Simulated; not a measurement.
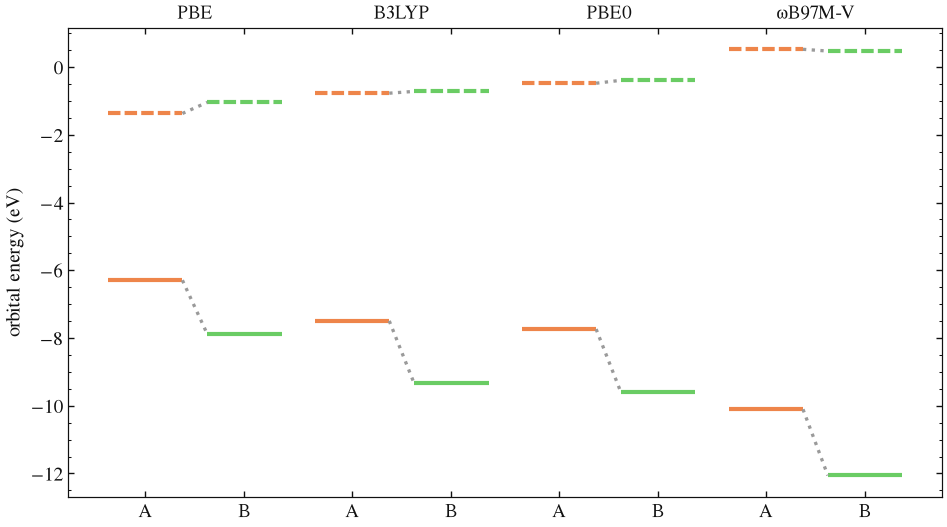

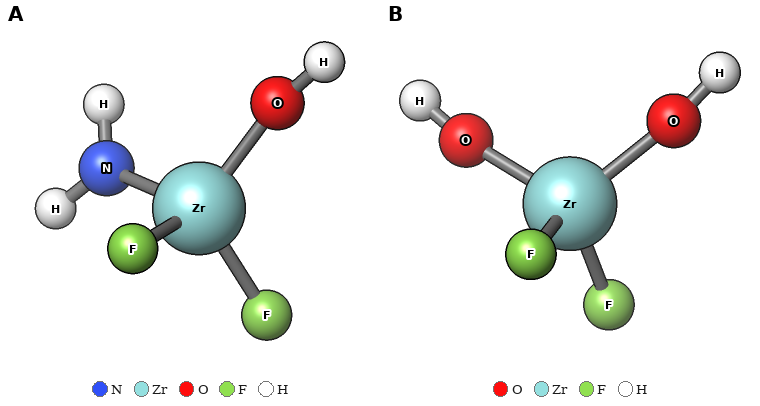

One change: A, ZrNH₃OF₂ (SMILES [NH2][Zr]([OH])([F])[F]), becomes B, ZrH₂O₂F₂ (SMILES [OH][Zr]([OH])([F])[F]). NH₂ on Zr is replaced by OH. HOMO (solid) and LUMO (dashed) computed in def2-TZVPP at PBE0-D4/def2-TZVP geometries, both minima by their frequencies, gas phase. Empty levels above zero depend strongly on the basis.

> What does the change do to HOMO and LUMO?

PBE: the HOMO falls by 1.59 eV, the LUMO rises by 0.33 eV, and the separation goes from 4.92 to 6.84 eV. B3LYP: the HOMO falls by 1.84 eV, the LUMO rises by 0.05 eV, and the separation goes from 6.72 to 8.62 eV. PBE0: the HOMO falls by 1.87 eV, the LUMO rises by 0.09 eV, and the separation goes from 7.26 to 9.22 eV. ωB97M-V: the HOMO falls by 1.95 eV, the LUMO falls by 0.05 eV, and the separation goes from 10.63 to 12.53 eV.

> Do the functionals agree on the effect?

Not on every direction; the HOMO shift lies between −1.95 and −1.59 eV and the LUMO shift between −0.05 and 0.33 eV, while the separations themselves differ by up to 5.7 eV between functionals.

Known limits of this run: core potentials past krypton.
